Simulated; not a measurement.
# Run report: ZnSe, GW calculation

- system: ZnSe (2 atoms in the cell)
- method: DFT, PBE, plane waves, PAW, no spin polarisation

The structure was built on a prototype by a generator. Some settings of this run were made unusual or wrong on purpose. The geometry comes from this level: r2SCAN. Figures and captions count atoms from 1; the log counts them from 0 in places.

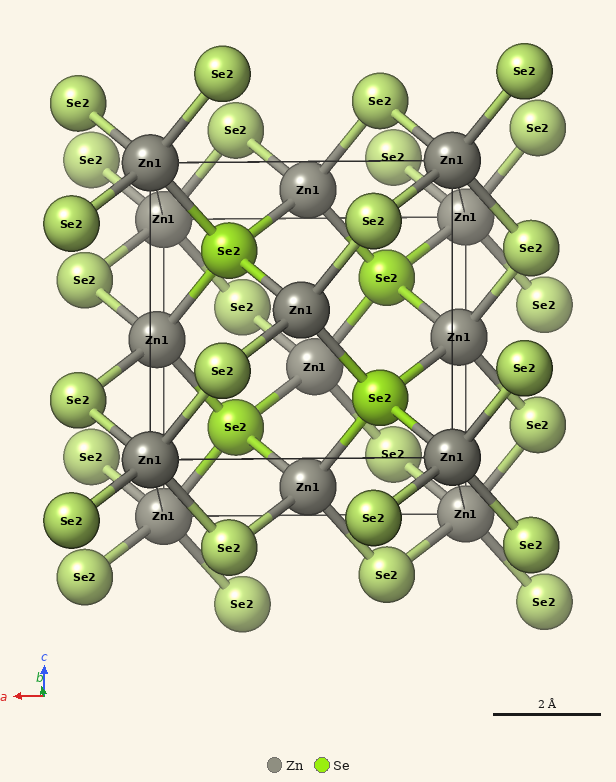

Figure 1. The structure (ball-and-stick view of the cell 4 times as large as that of the calculation, set on its symmetry axes, seen at an oblique angle; neighbours outside the cell are drawn fainter; atoms are numbered from 1 in the order of the input). Near neighbours in the crystal (not all of them lie inside the picture): Zn has 4 Se at 2.45 Å; Se has 4 Zn at 2.45 Å.

Input:
```yaml
crystal:
  lattice:
    - [0.0, 2.8324206848, 2.8324206848]
    - [2.8324206848, 0.0, 2.8324206848]
    - [2.8324206848, 2.8324206848, 0.0]
  atoms:
    - { symbol: Zn, position: [0.0, 0.0, 0.0] }
    - { symbol: Se, position: [0.25, 0.25, 0.25] }
kpoints:
  mp_grid: { grid: [4, 4, 4] }
hamiltonian:
  xc: pbe
scf:
  occupations: { method: fixed }
gw:
  n_empty_bands: 8
  ecut_chi: 80
  qp_bands: [v1, c1]
  qp_kpoints: band_edges
  screening: { model: contour_deformation }
```

Run on 4 threads of an x86-64 CPU, shared host.

Launch command:
```bash
dft run input.yaml --threads 4 --pin off --max-ram 3686MiB --backend cpu --events-out ev --progress --plain --runs-dir out
```

What the program printed:
```
Engine: dft, x86_64-unknown-linux-gnu
Pseudopotentials: kind: paw
Pseudopotential: Zn, paw, valence charge 12, recommended cutoff 420 eV (normal), Zn.paw
Pseudopotential: Se, paw, valence charge 16, recommended cutoff 420 eV (normal), Se.paw
Functional definition: PBE
  parameter kappa = 0.804
  parameter beta = 0.06672455060314922
  exchange = pbe_x(kappa = kappa, mu = beta*pi^2/3)
  correlation = pbe_c(beta = beta)
Crystal: 2 atoms, lattice volume = 45.447 Å³
Basis set: ecut = 420 eV, 893 PW (Γ)
Bands: 18, of which v1, the nominal top of the filled ones, is band 14 counted from 1 (13 counted from 0)
Symmetry: 24 space group operations
Space group: F-43m (ITA 216), of the structure as read, at distance tolerance 3.6e-5 Å
k-points: 8 of 64 (time reversal used)
Non-local potential: Zn, projectors of the file, l = 0: 2, l = 1: 2, l = 2: 3, l = 3: 1
Non-local potential: Se, projectors of the file, l = 0: 2, l = 1: 2, l = 2: 3, l = 3: 1
PAW form: soft (Blöchl's): semilocal exchange-correlation on the pseudo side does not see the compensation charge
PAW one-centre angular grid: Zn, 590 points (default); XC on 64 Gauss nodes
PAW one-centre angular grid: Se, 590 points (default); XC on 64 Gauss nodes
Initial density: superposition of atomic densities (neutral atoms: chi_scale 0, normalization atom), corrected by the library's trained network
Initial wavefunctions: pseudopotential atomic-orbital guess
Functional: x = pbe(κ = 0.804, μ = 0.2195149727645171), c = pbe(β = 0.06672455060314922)
SCF iter   1: F=—  HF=-8789.458596 eV  |F-HF|=—  |Δ(HF+E_count)|=         —  Δρ=7.18e-4  dr2=2.92e-4  ethr=1.77e-3  ⟨swp⟩=5.0  Hψ=661  notcnv=0  defer=11
preconditioner: auto → none  [insulator: Δε(μ)=1.287 eV  Ē_g=11.876 eV  n_scr=14 (ndim 8)  ℏωp=23.4 eV  f_vac=0.121  ε∞_Penn≈4.9]
SCF iter   2: F=—  HF=-8789.458563 eV  |F-HF|=—  |Δ(HF+E_count)|=   3.29e-5  Δρ=3.02e-4  dr2=2.87e-5  ethr=1.04e-6  ⟨swp⟩=2.0  Hψ=340  notcnv=0  defer=12
SCF iter   3: F=—  HF=-8789.458559 eV  |F-HF|=—  |Δ(HF+E_count)|=   3.44e-6  Δρ=1.55e-4  dr2=6.74e-6  ethr=1.02e-7  ⟨swp⟩=2.0  Hψ=256  notcnv=0  defer=7
SCF iter   4: F=—  HF=-8789.458569 eV  |F-HF|=—  |Δ(HF+E_count)|=   1.01e-5  Δρ=7.45e-5  dr2=1.35e-6  ethr=2.41e-8  ⟨swp⟩=2.0  Hψ=256  notcnv=0  defer=15
SCF iter   5: F=—  HF=-8789.458569 eV  |F-HF|=—  |Δ(HF+E_count)|=   3.28e-7  Δρ=1.67e-5  dr2=1.56e-7  ethr=4.83e-9  ⟨swp⟩=2.0  Hψ=208  notcnv=0  defer=16
SCF iter   6: F=-8789.458569 eV  HF=-8789.458569 eV  |F-HF|=6.46e-10  |Δ(HF+E_count)|=   9.80e-8  Δρ=4.48e-6  dr2=4.80e-9  ethr=3.57e-10  ⟨swp⟩=5.6  Hψ=573  notcnv=0
SCF 1 converged in 6 iterations: F = -8789.458569 eV  dr2 = 4.80e-9
  greatest PAW one-centre occupation: 1.000 electrons in one spin orbital (limit 2), on the Se atom at site 1 (counted from 0), in its partial waves of l = 2
```

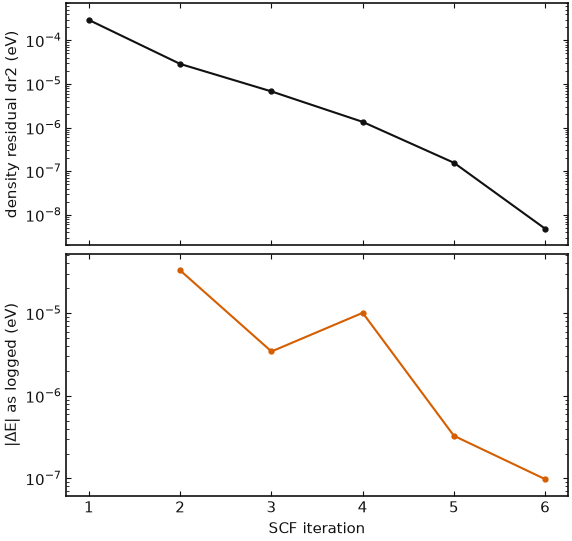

Figure 2. Convergence of the self-consistent field: density residual dr2 and size of the energy change against the SCF iteration. The residual falls at every step.

```
NSCF: frozen V_eff on 8 k-points
G₀W₀ screening: q 1/8
G₀W₀ screening: q 2/8 (q-point 5)
G₀W₀ screening: q 3/8 (q-point 6)
G₀W₀ screening: q 4/8 (q-point 2)
G₀W₀ screening: q 5/8 (q-point 4)
G₀W₀ screening: q 6/8 (q-point 8)
G₀W₀ screening: q 7/8 (q-point 3)
G₀W₀ screening: q 8/8 (q-point 7)
G₀W₀ self-energy: k 1/5
G₀W₀ self-energy: k 2/5
G₀W₀ self-energy: k 3/5
G₀W₀ self-energy: k 4/5
G₀W₀ self-energy: k 5/5
NSCF: frozen V_eff on 1 k-points
SCF converged after 6 iterations
Free energy (F): -8789.458569 eV
Harris-Foulkes:  -8789.458569 eV  (|F-HF|=6.46e-10)
Internal energy: -8789.458569 eV  (E = F + TS)
E sigma→0 (E₀):  -8789.458569 eV
Fermi energy:    6.828665 eV
--- Per-component energies (eV) ---
  E_band       = -380.044666
  E_kinetic    = 250.481692
  E_local      = -4389.835991  (includes V_loc(G=0)·N_el)
  E_nonlocal   = 18.418514
  E_hartree    = 2034.764378
  E_xc         = -241.569550
  E_vxc        = -150.386304  (∫ρ·V_xc dr)
  E_paw        = -3739.448845  (= ΣΔE_a)
  E_vpaw       = -178.251370  (= ΣTr[D̂ρ^β])
  E_aug_tail   = -0.000894  (compensation charges beyond the density's cutoff)
  E_ewald      = -2722.267874
  E_smearing   = -0.000000  (= −TS)
  E_closure    = -0.000000  (closes the sum)
  Σ components = -8789.458569   (vs F -8789.458569, Δ=0.00e0)
--- Band table (eV; the first three rows and the last of 8) ---
  k-point 0: bands = ["-39.9867", "-39.9867", "-39.9867", "-39.9822", "-39.9822", "-6.4384", "0.2551", "0.2551", "0.2551", "0.6246", "0.6246", "6.8287", "6.8287", "6.8287", "8.1102", "12.6167", "12.6167", "12.6167"]
  k-point 1: bands = ["-39.9867", "-39.9866", "-39.9866", "-39.9822", "-39.9822", "-6.0739", "0.3058", "0.3058", "0.3177", "0.6247", "0.6247", "3.7706", "6.3491", "6.3491", "9.5663", "13.2506", "13.2506", "13.3894"]
  k-point 2: bands = ["-39.9866", "-39.9865", "-39.9865", "-39.9822", "-39.9822", "-5.6434", "0.3427", "0.3427", "0.6431", "0.6431", "0.7847", "1.5816", "5.9561", "5.9561", "9.3599", "13.1980", "13.1980", "15.3934"]
  k-point 7: bands = ["-39.9866", "-39.9866", "-39.9863", "-39.9822", "-39.9821", "-5.3681", "0.3725", "0.4622", "0.5921", "0.5950", "0.9271", "2.1243", "4.0543", "4.1527", "12.2994", "12.3769", "13.7818", "14.5314"]
--- G₀W₀: contour deformation, 6 samples at zero and on the imaginary axis and 2 off it, 64 q-points, 8 empty bands' worth ---
  eigenvalues of the whole cell's RPA ε∞ on this k-mesh (on a slab, of 1 + 4πα/V) = 13.3992, 13.3992, 13.3992; static W/v taken at q = 0 is 0.074631
  bands read: the sum over 22 bands ends inside a degenerate multiplet in 2 slots, whose members it reads at an even weight; the widest, k=0: bands 22 to 24 (counted from 1) at 1/3 each
  gw.qp_kpoints: band_edges: 5 of 8 stored k-points solved, in 1 pass; an edge of the gap read off the rows below is read off those points alone
    valence top: of the k-points left out ik 5 came nearest to being solved in a further pass, in band 14 (counted from 1, as in the quasiparticle table): it holds the edge there only if its correction is more favourable than any solved in that band by at least 0.915 eV; those differ by 0.123 eV
    conduction bottom: of the k-points left out ik 3 came nearest to being solved in a further pass, in band 15 (counted from 1, as in the quasiparticle table): it holds the edge there only if its correction is more favourable than any solved in that band by at least 1.917 eV; those differ by 0.772 eV
  `?` marks the rows in doubt; gw_qp.tsv's column doubts and the gw_qp event give each row's grounds
    ik  band        ε_KS         Σx   Σc(E_QP)       V_xc       Z   E_QP_lin       E_QP  E_QP is
     0    14      6.8287   -21.9674     3.1457   -18.8656  0.7599     6.8726     6.8727  root
     0    15      8.1102    -9.4860    -2.9068   -13.8054  0.7830     9.4386     9.5227  root
     1    14      6.3491   -21.1001     3.1829   -17.9343  0.7567     6.3662     6.3662  root
     1    15      9.5663    -8.9455    -2.9636   -13.3817  0.7804    10.9605    11.0388  root
     2    14      5.9561   -20.4533     3.2493   -17.2067  0.7534     5.9589     5.9589  root
     2    15      9.3599    -8.7794    -2.9391   -13.1273  0.7827    10.6872    10.7688  root
     4    14      5.2303   -19.4177     3.3347   -16.0212  0.7461     5.1685     5.1686  root
     4    15     10.5675    -8.1733    -3.1394   -12.3798  0.7816    11.7258    11.6346  root ?
     6    14      4.6327   -18.3954     3.4197   -14.8968  0.7386     4.5537     4.5539  root
     6    15      9.7954    -6.9997    -2.9420   -10.6424  0.7897    10.5177    10.4961  root
```

What the run reported:

```json
{"quantity": "outcome", "value": "converged"}
{"quantity": "space group (tolerance 0.01 Å)", "value": "F-43m (216)"}
{"quantity": "electrons treated", "value": "28"}
{"quantity": "free energy", "value": "−8789.4586 eV"}
{"quantity": "Fermi energy", "value": "6.829 eV"}
{"quantity": "gap on the k-point mesh", "value": "1.28 eV"}
{"quantity": "quasiparticle gap on the mesh", "value": "2.65 eV"}
{"quantity": "wall time", "value": "3.9 s (CPU time 11 s)"}
{"quantity": "peak memory", "value": "0.33 GiB"}
```

Some settings of this run were drawn to be unusual or wrong. It converged; results that depend on the unusual settings are not reference values. The GW levels are not extrapolated in basis or mesh.
